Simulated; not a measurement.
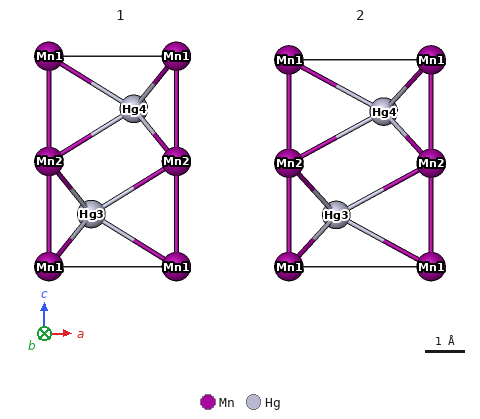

Two geometries of solid MnHg (built on the nickel arsenide_194 type) (coarse preliminary run), drawn at one scale. One is the start of a relaxation, the other its converged end. Style: ball-and-stick. Shown: the cell of the calculation, along the b axis.

Computed with an electronic-structure code, DFT PBE, scalar-relativistic, plane waves, PAW. Set-up: plane-wave cutoff 420 eV; k-point mesh 6 × 6 × 4; occupations gaussian; smearing width 0.1 eV; collinear spin; cell and atoms relaxed; force threshold 0.04 eV/Å; at most 70 steps.

> Which of the two is the end point?

Structure 2 is the relaxed one. Case: nickel arsenide type (P6_3/mmc, No. 194). The atoms keep their places relative to the cell (all moves are under 0.005 Å). The drawn cell changes as follows: a = b 3.829 → 4.272 Å (+11.6 %), c 5.470 → 5.375 Å (−1.7 %); the volume changes by +22.4 %. Near-neighbour distances that change, for instance: Mn1–Hg3 2.599 → 2.809 Å, Mn1–Mn2 2.735 → 2.688 Å. Bond angles that change, for instance: Mn1–Hg3–Mn2 63.5° → 57.2°, Mn1–Hg3–Mn1 94.9° → 99.0°. The space group stays P6_3/mmc (No. 194). After 5 accepted moves (7 points after the start) the energy has fallen by 229 meV per atom. All forces vanish by symmetry, so only the cell relaxes. Pressure: 18.80 GPa at the start and 0.27 GPa at the end. At 2 points the geometry stayed and the basis and grid were re-selected for the new cell (energy shift of 4.7 meV per atom at most each time).

The PBE cell relaxation behind this (4 atoms in its input) took 78 s (wall time) on one thread of Arm Neoverse V1, with a peak memory of 0.44 GiB. Command: `dft run input.yaml --threads 1 --pin off --max-ram 2560MiB --backend cpu --events-out ev --progress --plain --runs-dir out`. The host was shared, so the time is rough. The program was a development build.
